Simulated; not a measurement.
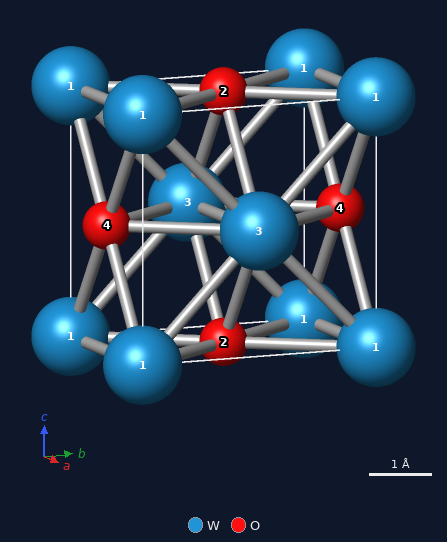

The input geometry (ball-and-stick view of the reduced cell, seen slightly off an axis; atoms are numbered from 1 in the order of the input). An atom can appear more than once, as a periodic image. Near neighbours in the periodic cell (some may lie outside the picture): W has 8 O at 2.52 Å and 6 W at 2.91 Å; O has 8 W at 2.52 Å.

# Single-point calculation of WO (part 1 of 2)

WO (Pm-3m, 4 atoms in the cell), computed with DFT r2SCAN+U, scalar-relativistic, plane waves, PAW, Ueff = 6.2 eV on W d, spin-polarised.

The structure was built on a prototype by a generator; it need not be a known phase. It belongs to a series of runs on one base structure; here: antiferromagnetic, doubled cell, propagation vector (0, 1/2, 1/2). Figures and captions count atoms from 1; the log counts them from 0 in places.

Log:
```
W: projections on atomic orbitals take those of the free atom [Kr 4d10 4f14] 5s2 5p6 5d4 6s2, of charge +0.00 (hamiltonian.pseudopotentials.projection_atoms); the dataset's partial waves leave at most 6.5e-5 of an orbital's norm unspanned inside its sphere
O: projections on atomic orbitals take those of the free atom [He] 2s2 2p4, of charge +0.00 (hamiltonian.pseudopotentials.projection_atoms); the dataset's partial waves leave at most 1.9e-8 of an orbital's norm unspanned inside its sphere
Engine: dft, x86_64-unknown-linux-gnu
Pseudopotentials: kind: paw
Pseudopotential: W, paw, valence charge 14, recommended cutoff 500 eV (meta_gga), W.paw
Pseudopotential: O, paw, valence charge 6, recommended cutoff 500 eV (meta_gga), O.paw
Functional definition: r2SCAN
  parameter k0 = 0.174
  parameter k1 = 0.065
  parameter a1 = 4.9479
  exchange = r2scan_x(k0 = k0, k1 = k1, a1 = a1)
  correlation = r2scan_c
Crystal: 4 atoms, lattice volume = 49.516 Å³
Basis set: ecut = 500 eV, 1243 PW (Γ), exchange–correlation on 96×128×180 points (64 copies of the dense FFT grid, shifted against one another)
Bands: 26, of which v1, the nominal top of the filled ones, is band 20 counted from 1 (19 counted from 0)
Symmetry: 16 space group operations
Space group: P4/mmm (ITA 123), of the structure as read, at distance tolerance 3.7e-5 Å
Magnetic group: BNS 123.349 (UNI 1009), of the structure as read, at distance tolerance 3.7e-5 Å
k-points: 160 of 1372
Non-local potential: W, projectors of the file, l = 0: 3, l = 1: 2, l = 2: 2, l = 3: 1
Non-local potential: O, projectors of the file, l = 0: 2, l = 1: 2, l = 2: 1
PAW form: soft (Blöchl's): semilocal exchange-correlation on the pseudo side does not see the compensation charge
PAW frozen core: W, regenerated for the run's functional (the file was generated under x = pbe(κ = 0.804, μ = 0.2195149727645171), c = pbe(β = 0.06672455060314922))
PAW frozen core: O, regenerated for the run's functional (the file was generated under x = pbe(κ = 0.804, μ = 0.2195149727645171), c = pbe(β = 0.06672455060314922))
PAW one-centre angular grid: W, 590 points (default); XC on 160 Gauss nodes
PAW one-centre angular grid: O, 302 points (default); XC on 160 Gauss nodes
Initial density: superposition of atomic densities (chi_scale 0.1, normalization cell, long waves kept (reshape's long-wave potential 0.00 eV rms))
Starting moments: Σ|m| = 2 μB on 2 of 4 sites
Starting magnetic order: antiferromagnet; a translation exchanges its spin sublattices: spin-degenerate at every k-point
Initial wavefunctions: pseudopotential atomic-orbital guess
Functional: x = r2scan, c = r2scan; τ floored in thin density (d = 2e-4 eV/Å³)
the translation (0, 0, 0.5) carries every atom to within crystal.symmetry.tolerance of an atom of its element with the starting moment reversed, but both spin channels are solved: the dense FFT box has an odd point count along it
iter 1 solved again at ethr=1.85e-3 eV; its pass at ethr=3.10e-3 eV (dr2=7.42e-1 eV) is discarded
SCF iter   1: F=—  HF=-21908.995555 eV  |F-HF|=—  |Δ(HF+E_count)|=         —  Δρ=3.82e-2 (↑3.82e-2 ↓3.82e-2)  dr2=7.42e-1  dr2_τ=7.53e-2  dr2_m=3.42e-1  M=0.000 μB ∫|m|=3.433 μB  β_m=1.00  ethr=1.85e-3  ⟨swp⟩=1.0  Hψ=44583  notcnv=0
preconditioner: auto → Kerker (q_TF=auto, 2.633 Å⁻¹)  [metal: Δε(μ)=0.002 eV  Ē_g=8.967 eV  σ=0.100 eV  W_gap=0.01  n_scr=10 (ndim 8)  ℏωp=25.9 eV  f_vac=0.000  D(μ)=2.98/eV (n_scr^D=30)]
spin=Collinear: Kerker preconditioning applied to the charge; magnetization (m = ρ↑ − ρ↓) channel mixes plain (no charge-response kernel on spin).
SCF iter   2: F=—  HF=-21910.852368 eV  |F-HF|=—  |Δ(HF+E_count)|=    1.86e0  Δρ=2.31e-2 (↑2.31e-2 ↓2.31e-2)  dr2=2.33e-1  dr2_τ=1.53e-2  dr2_m=1.19e-1  M=-0.000 μB ∫|m|=4.447 μB  β_m=1.00  ethr=1.85e-3  ⟨swp⟩=2.6  Hψ=18584  notcnv=0  defer=38  κ⁻¹=1.0e0(r=1)
SCF iter   3: F=—  HF=-21911.830080 eV  |F-HF|=—  |Δ(HF+E_count)|=   9.78e-1  Δρ=1.48e-2 (↑1.48e-2 ↓1.48e-2)  dr2=1.20e-1  dr2_τ=5.47e-3  dr2_m=4.44e-2  M=-0.000 μB ∫|m|=5.020 μB  β_m=1.00  ethr=5.83e-4  ⟨swp⟩=2.9  Hψ=16634  notcnv=0  defer=358  κ⁻¹=2.8e-2(r=2)
SCF iter   4: F=—  HF=-21912.478549 eV  |F-HF|=—  |Δ(HF+E_count)|=   6.48e-1  Δρ=6.80e-3 (↑6.80e-3 ↓6.80e-3)  dr2=1.77e-2  dr2_τ=2.07e-3  dr2_m=1.56e-2  M=0.000 μB ∫|m|=5.371 μB  β_m=1.00  ethr=2.99e-4  ⟨swp⟩=2.5  Hψ=16226  notcnv=0  defer=400  κ⁻¹=6.9e-3(r=3)
SCF iter   5: F=—  HF=-21912.874469 eV  |F-HF|=—  |Δ(HF+E_count)|=   3.96e-1  Δρ=5.50e-3 (↑5.50e-3 ↓5.50e-3)  dr2=7.62e-3  dr2_τ=1.44e-3  dr2_m=1.12e-2  M=-0.000 μB ∫|m|=5.667 μB  β_m=1.00  ethr=4.43e-5  ⟨swp⟩=2.2  Hψ=17149  notcnv=0  defer=376  κ⁻¹=9.4e-4(r=4)
SCF iter   6: F=—  HF=-21913.147041 eV  |F-HF|=—  |Δ(HF+E_count)|=   2.73e-1  Δρ=5.38e-3 (↑5.38e-3 ↓5.38e-3)  dr2=1.64e-2  dr2_τ=9.64e-4  dr2_m=8.02e-3  M=-0.000 μB ∫|m|=5.900 μB  β_m=1.00  ethr=1.91e-5  ⟨swp⟩=2.6  Hψ=15587  notcnv=0  defer=382  κ⁻¹=2.2e-4(r=5)
SCF iter   7: F=—  HF=-21913.340285 eV  |F-HF|=—  |Δ(HF+E_count)|=   1.93e-1  Δρ=5.97e-3 (↑5.97e-3 ↓5.97e-3)  dr2=2.93e-2  dr2_τ=8.40e-4  dr2_m=7.18e-3  M=-0.000 μB ∫|m|=6.107 μB  β_m=1.00  ethr=1.91e-5  ⟨swp⟩=2.8  Hψ=17210  notcnv=0  defer=388  κ⁻¹=6.6e-5(r=6)
SCF iter   8: F=—  HF=-21913.492361 eV  |F-HF|=—  |Δ(HF+E_count)|=   1.52e-1  Δρ=7.70e-3 (↑7.70e-3 ↓7.69e-3)  dr2=6.42e-2  dr2_τ=1.05e-3  dr2_m=7.98e-3  M=-0.000 μB ∫|m|=6.293 μB  β_m=1.00  ethr=1.91e-5  ⟨swp⟩=2.3  Hψ=15198  notcnv=0  defer=394  κ⁻¹=3.1e-5(r=7)
SCF iter   9: F=—  HF=-21913.614434 eV  |F-HF|=—  |Δ(HF+E_count)|=   1.22e-1  Δρ=1.02e-2 (↑1.02e-2 ↓1.02e-2)  dr2=1.29e-1  dr2_τ=1.30e-3  dr2_m=9.25e-3  M=-0.000 μB ∫|m|=6.468 μB  β_m=1.00  ethr=1.91e-5  ⟨swp⟩=2.1  Hψ=14748  notcnv=0  defer=396  κ⁻¹=1.2e-5(r=8)
SCF iter  10: F=—  HF=-21913.707203 eV  |F-HF|=—  |Δ(HF+E_count)|=   9.28e-2  Δρ=9.50e-3 (↑9.50e-3 ↓9.50e-3)  dr2=1.10e-1  dr2_τ=8.09e-4  dr2_m=7.04e-3  M=-0.000 μB ∫|m|=6.607 μB  β_m=1.00  ethr=1.91e-5  ⟨swp⟩=2.0  Hψ=15665  notcnv=0  defer=394  κ⁻¹=2.3e-5(r=8)
SCF iter  11: F=—  HF=-21913.799313 eV  |F-HF|=—  |Δ(HF+E_count)|=   9.21e-2  Δρ=1.14e-2 (↑1.14e-2 ↓1.14e-2)  dr2=1.58e-1  dr2_τ=1.19e-3  dr2_m=9.83e-3  M=-0.000 μB ∫|m|=6.771 μB  β_m=1.00  ethr=1.91e-5  ⟨swp⟩=2.1  Hψ=13064  notcnv=0  defer=390  κ⁻¹=9.4e-6(r=8)
SCF iter  12: F=—  HF=-21913.902895 eV  |F-HF|=—  |Δ(HF+E_count)|=   1.04e-1  Δρ=1.42e-2 (↑1.42e-2 ↓1.42e-2)  dr2=2.52e-1  dr2_τ=1.86e-3  dr2_m=1.40e-2  M=-0.000 μB ∫|m|=6.964 μB  β_m=1.00  ethr=1.91e-5  ⟨swp⟩=2.0  Hψ=13914  notcnv=0  defer=392  κ⁻¹=3.7e-5(r=8)
SCF iter  13: F=—  HF=-21914.019412 eV  |F-HF|=—  |Δ(HF+E_count)|=   1.17e-1  Δρ=1.67e-2 (↑1.67e-2 ↓1.67e-2)  dr2=3.63e-1  dr2_τ=2.35e-3  dr2_m=1.61e-2  M=-0.000 μB ∫|m|=7.162 μB  β_m=1.00  ethr=1.91e-5  ⟨swp⟩=2.0  Hψ=14928  notcnv=0  defer=404  κ⁻¹=2.5e-5(r=8)
SCF iter  14: F=—  HF=-21914.136082 eV  |F-HF|=—  |Δ(HF+E_count)|=   1.17e-1  Δρ=1.78e-2 (↑1.78e-2 ↓1.78e-2)  dr2=4.31e-1  dr2_τ=2.39e-3  dr2_m=1.39e-2  M=-0.000 μB ∫|m|=7.320 μB  β_m=1.00  ethr=1.91e-5  ⟨swp⟩=2.0  Hψ=14472  notcnv=0  defer=404  κ⁻¹=2.5e-5(r=8)
SCF iter  15: F=—  HF=-21914.196960 eV  |F-HF|=—  |Δ(HF+E_count)|=   6.09e-2  Δρ=1.20e-2 (↑1.20e-2 ↓1.20e-2)  dr2=2.26e-1  dr2_τ=1.59e-3  dr2_m=3.14e-3  M=-0.000 μB ∫|m|=7.396 μB  β_m=0.30  ethr=1.91e-5  ⟨swp⟩=2.9  Hψ=17749  notcnv=0  defer=398
Mixer restart at iter 15: flushing history
spin-set hold released at iteration 15 (site moments' squared step at or under half its running peak, from the soft ceiling on): the magnetisation degrees of freedom join the quasi-Newton model from the next iteration; the mixer history was flushed
SCF iter  16: F=—  HF=-21914.238474 eV  |F-HF|=—  |Δ(HF+E_count)|=   4.15e-2  Δρ=9.39e-3 (↑9.39e-3 ↓9.39e-3)  dr2=1.36e-1  dr2_τ=7.38e-4  dr2_m=3.34e-3  M=-0.000 μB ∫|m|=7.463 μB  β_m=0.30  ethr=1.91e-5  ⟨swp⟩=2.0  Hψ=15617  notcnv=0  defer=392  κ⁻¹=1.0e0(r=1)
SCF iter  17: F=—  HF=-21914.329046 eV  |F-HF|=—  |Δ(HF+E_count)|=   9.06e-2  Δρ=4.60e-3 (↑4.60e-3 ↓4.60e-3)  dr2=2.98e-2  dr2_τ=3.89e-4  dr2_m=2.11e-3  M=-0.000 μB ∫|m|=7.580 μB  β_m=0.30  ethr=1.91e-5  ⟨swp⟩=2.6  Hψ=17373  notcnv=0  defer=396  κ⁻¹=2.8e-2(r=2)
SCF iter  18: F=—  HF=-21914.347954 eV  |F-HF|=—  |Δ(HF+E_count)|=   1.89e-2  Δρ=2.43e-3 (↑2.43e-3 ↓2.43e-3)  dr2=6.61e-3  dr2_τ=8.76e-5  dr2_m=9.76e-4  M=-0.000 μB ∫|m|=7.619 μB  β_m=0.30  ethr=1.91e-5  ⟨swp⟩=2.0  Hψ=16009  notcnv=0  defer=398  κ⁻¹=1.1e-2(r=3)
SCF iter  19: F=—  HF=-21914.354403 eV  |F-HF|=—  |Δ(HF+E_count)|=   6.45e-3  Δρ=1.75e-3 (↑1.75e-3 ↓1.75e-3)  dr2=1.86e-3  dr2_τ=4.29e-5  dr2_m=5.89e-4  M=-0.000 μB ∫|m|=7.648 μB  β_m=0.30  ethr=1.65e-5  ⟨swp⟩=2.1  Hψ=14243  notcnv=0  defer=398  κ⁻¹=1.6e-3(r=4)
SCF iter  20: F=—  HF=-21914.361727 eV  |F-HF|=—  |Δ(HF+E_count)|=   7.32e-3  Δρ=1.22e-3 (↑1.22e-3 ↓1.22e-3)  dr2=7.30e-4  dr2_τ=1.08e-5  dr2_m=2.96e-4  M=-0.000 μB ∫|m|=7.674 μB  β_m=0.30  ethr=4.64e-6  ⟨swp⟩=2.0  Hψ=14230  notcnv=0  defer=394  κ⁻¹=3.9e-4(r=5)
SCF iter  21: F=—  HF=-21914.364067 eV  |F-HF|=—  |Δ(HF+E_count)|=   2.34e-3  Δρ=1.14e-3 (↑1.14e-3 ↓1.14e-3)  dr2=6.61e-4  dr2_τ=8.37e-6  dr2_m=2.57e-4  M=-0.000 μB ∫|m|=7.684 μB  β_m=0.30  ethr=1.83e-6  ⟨swp⟩=2.4  Hψ=13801  notcnv=0  defer=396  κ⁻¹=4.0e-5(r=6)
SCF iter  22: F=—  HF=-21914.377262 eV  |F-HF|=—  |Δ(HF+E_count)|=   1.32e-2  Δρ=1.05e-3 (↑1.05e-3 ↓1.05e-3)  dr2=6.44e-4  dr2_τ=9.81e-6  dr2_m=1.72e-4  M=-0.000 μB ∫|m|=7.725 μB  β_m=0.30  ethr=1.65e-6  ⟨swp⟩=3.0  Hψ=17006  notcnv=0  defer=398  κ⁻¹=9.1e-6(r=7)
SCF iter  23: F=—  HF=-21914.374028 eV  |F-HF|=—  |Δ(HF+E_count)|=   3.23e-3  Δρ=1.08e-3 (↑1.08e-3 ↓1.08e-3)  dr2=6.81e-4  dr2_τ=1.28e-5  dr2_m=1.76e-4  M=-0.000 μB ∫|m|=7.715 μB  β_m=0.30  ethr=1.61e-6  ⟨swp⟩=2.0  Hψ=16078  notcnv=0  defer=396  κ⁻¹=8.1e-6(r=8)
SCF iter  24: F=—  HF=-21914.395993 eV  |F-HF|=—  |Δ(HF+E_count)|=   2.20e-2  Δρ=1.49e-3 (↑1.49e-3 ↓1.49e-3)  dr2=1.22e-3  dr2_τ=3.11e-5  dr2_m=4.43e-4  M=-0.000 μB ∫|m|=7.749 μB  β_m=0.30  ethr=1.61e-6  ⟨swp⟩=3.2  Hψ=18695  notcnv=0  defer=396  κ⁻¹=7.3e-6(r=8)
SCF iter  25: F=—  HF=-21914.372379 eV  |F-HF|=—  |Δ(HF+E_count)|=   2.36e-2  Δρ=9.55e-4 (↑9.55e-4 ↓9.55e-4)  dr2=5.21e-4  dr2_τ=1.64e-5  dr2_m=1.84e-4  M=-0.000 μB ∫|m|=7.718 μB  β_m=0.30  ethr=1.61e-6  ⟨swp⟩=3.2  Hψ=21803  notcnv=0  defer=386  κ⁻¹=2.9e-5(r=8)
SCF iter  26: F=—  HF=-21914.352049 eV  |F-HF|=—  |Δ(HF+E_count)|=   2.03e-2  Δρ=1.84e-3 (↑1.84e-3 ↓1.84e-3)  dr2=3.35e-3  dr2_τ=1.02e-4  dr2_m=6.25e-4  M=-0.000 μB ∫|m|=7.660 μB  β_m=0.30  ethr=1.30e-6  ⟨swp⟩=3.1  Hψ=17882  notcnv=0  defer=386  κ⁻¹=9.0e-5(r=8)
SCF iter  27: F=—  HF=-21914.313361 eV  |F-HF|=—  |Δ(HF+E_count)|=   3.87e-2  Δρ=3.73e-3 (↑3.73e-3 ↓3.73e-3)  dr2=1.17e-2  dr2_τ=3.92e-4  dr2_m=2.79e-3  M=-0.000 μB ∫|m|=7.586 μB  β_m=0.30  ethr=1.30e-6  ⟨swp⟩=3.4  Hψ=21525  notcnv=0  defer=380  κ⁻¹=3.7e-5(r=8)
SCF iter  28: F=—  HF=-21914.360816 eV  |F-HF|=—  |Δ(HF+E_count)|=   4.75e-2  Δρ=1.19e-3 (↑1.19e-3 ↓1.19e-3)  dr2=9.14e-4  dr2_τ=3.65e-5  dr2_m=2.99e-4  M=-0.000 μB ∫|m|=7.685 μB  β_m=0.30  ethr=1.30e-6  ⟨swp⟩=3.4  Hψ=21303  notcnv=0  defer=378  κ⁻¹=2.7e-5(r=8)
SCF iter  29: F=—  HF=-21914.359886 eV  |F-HF|=—  |Δ(HF+E_count)|=   9.30e-4  Δρ=1.29e-3 (↑1.29e-3 ↓1.29e-3)  dr2=1.19e-3  dr2_τ=4.54e-5  dr2_m=3.44e-4  M=-0.000 μB ∫|m|=7.683 μB  β_m=0.30  ethr=1.30e-6  ⟨swp⟩=1.0  Hψ=10576  notcnv=0  defer=372  κ⁻¹=2.7e-5(r=8)
SCF iter  30: F=—  HF=-21914.373588 eV  |F-HF|=—  |Δ(HF+E_count)|=   1.37e-2  Δρ=9.58e-4 (↑9.58e-4 ↓9.58e-4)  dr2=5.09e-4  dr2_τ=2.17e-5  dr2_m=1.96e-4  M=-0.000 μB ∫|m|=7.725 μB  β_m=0.30  ethr=1.30e-6  ⟨swp⟩=3.0  Hψ=16767  notcnv=0  defer=372  κ⁻¹=3.6e-5(r=8)
SCF iter  31: F=—  HF=-21914.373248 eV  |F-HF|=—  |Δ(HF+E_count)|=   3.40e-4  Δρ=9.65e-4 (↑9.65e-4 ↓9.65e-4)  dr2=5.19e-4  dr2_τ=2.21e-5  dr2_m=1.99e-4  M=-0.000 μB ∫|m|=7.724 μB  β_m=0.30  ethr=1.27e-6  ⟨swp⟩=1.0  Hψ=10124  notcnv=0  defer=374  κ⁻¹=3.3e-7(r=8)
SCF iter  32: F=—  HF=-21914.377044 eV  |F-HF|=—  |Δ(HF+E_count)|=   3.80e-3  Δρ=9.31e-4 (↑9.31e-4 ↓9.31e-4)  dr2=5.06e-4  dr2_τ=1.94e-5  dr2_m=1.87e-4  M=-0.000 μB ∫|m|=7.734 μB  β_m=0.30  ethr=1.27e-6  ⟨swp⟩=2.0  Hψ=14020  notcnv=0  defer=374  κ⁻¹=3.3e-7(r=8)
SCF iter  33: F=—  HF=-21914.380597 eV  |F-HF|=—  |Δ(HF+E_count)|=   3.55e-3  Δρ=9.65e-4 (↑9.65e-4 ↓9.65e-4)  dr2=5.97e-4  dr2_τ=2.14e-5  dr2_m=2.01e-4  M=0.000 μB ∫|m|=7.742 μB  β_m=0.30  ethr=1.26e-6  ⟨swp⟩=2.0  Hψ=14356  notcnv=0  defer=374  κ⁻¹=4.1e-7(r=8)
SCF iter  34: F=—  HF=-21914.380296 eV  |F-HF|=—  |Δ(HF+E_count)|=   3.01e-4  Δρ=9.58e-4 (↑9.58e-4 ↓9.58e-4)  dr2=5.77e-4  dr2_τ=2.09e-5  dr2_m=1.98e-4  M=0.000 μB ∫|m|=7.742 μB  β_m=0.30  ethr=1.26e-6  ⟨swp⟩=1.0  Hψ=8332  notcnv=0  defer=378  κ⁻¹=6.3e-7(r=8)
SCF iter  35: F=—  HF=-21914.381197 eV  |F-HF|=—  |Δ(HF+E_count)|=   9.01e-4  Δρ=9.81e-4 (↑9.81e-4 ↓9.81e-4)  dr2=6.30e-4  dr2_τ=2.20e-5  dr2_m=2.06e-4  M=0.000 μB ∫|m|=7.744 μB  β_m=0.30  ethr=1.26e-6  ⟨swp⟩=1.2  Hψ=8064  notcnv=0  defer=378  κ⁻¹=3.9e-7(r=8)
SCF iter  36: F=-21914.389706 eV  HF=-21914.388199 eV  |F-HF|=1.51e-3  |Δ(HF+E_count)|=   7.00e-3  Δρ=1.20e-3 (↑1.20e-3 ↓1.20e-3)  dr2=1.05e-3  dr2_τ=3.45e-5  dr2_m=3.04e-4  M=0.000 μB ∫|m|=7.754 μB  β_m=0.30  ethr=1.26e-6  ⟨swp⟩=2.6  Hψ=14960  notcnv=0  defer=378  κ⁻¹=1.1e-5(r=8)
SCF iter  37: F=-21914.397333 eV  HF=-21914.395691 eV  |F-HF|=1.64e-3  |Δ(HF+E_count)|=   7.49e-3  Δρ=1.80e-3 (↑1.80e-3 ↓1.80e-3)  dr2=3.36e-3  dr2_τ=8.86e-5  dr2_m=6.37e-4  M=0.000 μB ∫|m|=7.764 μB  β_m=0.30  ethr=1.26e-6  ⟨swp⟩=2.2  Hψ=16927  notcnv=0  defer=382  κ⁻¹=6.2e-6(r=8)
SCF iter  38: F=-21914.434218 eV  HF=-21914.428576 eV  |F-HF|=5.64e-3  |Δ(HF+E_count)|=   3.29e-2  Δρ=3.48e-3 (↑3.48e-3 ↓3.48e-3)  dr2=1.35e-2  dr2_τ=3.54e-4  dr2_m=2.21e-3  M=0.000 μB ∫|m|=7.763 μB  β_m=0.30  ethr=1.26e-6  ⟨swp⟩=3.1  Hψ=17612  notcnv=0  defer=382  κ⁻¹=1.3e-6(r=8)
SCF iter  39: F=-21914.371239 eV  HF=-21914.370235 eV  |F-HF|=1.00e-3  |Δ(HF+E_count)|=   5.83e-2  Δρ=1.13e-3 (↑1.13e-3 ↓1.13e-3)  dr2=1.18e-3  dr2_τ=3.44e-5  dr2_m=2.56e-4  M=-0.000 μB ∫|m|=7.719 μB  β_m=0.30  ethr=1.26e-6  ⟨swp⟩=3.2  Hψ=24366  notcnv=0  defer=382  κ⁻¹=4.8e-7(r=8)
SCF iter  40: F=-21914.360914 eV  HF=-21914.359685 eV  |F-HF|=1.23e-3  |Δ(HF+E_count)|=   1.06e-2  Δρ=1.54e-3 (↑1.54e-3 ↓1.54e-3)  dr2=2.43e-3  dr2_τ=6.93e-5  dr2_m=4.43e-4  M=-0.000 μB ∫|m|=7.687 μB  β_m=0.30  ethr=1.26e-6  ⟨swp⟩=2.6  Hψ=16657  notcnv=0  defer=380  κ⁻¹=5.3e-7(r=8)
SCF iter  41: F=-21914.508996 eV  HF=-21914.503577 eV  |F-HF|=5.42e-3  |Δ(HF+E_count)|=   1.44e-1  Δρ=6.69e-3 (↑6.69e-3 ↓6.69e-3)  dr2=5.91e-2  dr2_τ=1.43e-3  dr2_m=6.76e-3  M=0.000 μB ∫|m|=7.732 μB  β_m=0.30  ethr=1.26e-6  ⟨swp⟩=4.2  Hψ=26456  notcnv=0  defer=384  κ⁻¹=1.2e-7(r=8)
SCF iter  42: F=-21914.415875 eV  HF=-21914.409952 eV  |F-HF|=5.92e-3  |Δ(HF+E_count)|=   9.36e-2  Δρ=2.37e-3 (↑2.37e-3 ↓2.37e-3)  dr2=4.80e-3  dr2_τ=1.49e-4  dr2_m=1.16e-3  M=0.000 μB ∫|m|=7.766 μB  β_m=0.30  ethr=1.26e-6  ⟨swp⟩=3.1  Hψ=24172  notcnv=0  defer=388  κ⁻¹=3.2e-6(r=8)
```

The r2SCAN+U single point behind this (4 atoms in its input) needed 5.5 min on one thread of virtual AMD Turin (Zen 5), with a peak memory of 1.4 GiB. Launch command: `dft run input.yaml --threads 1 --pin off --max-ram 2560MiB --backend cpu --events-out ev --progress --plain --runs-dir out`. The host was shared, so the time is rough. The program was a development build.
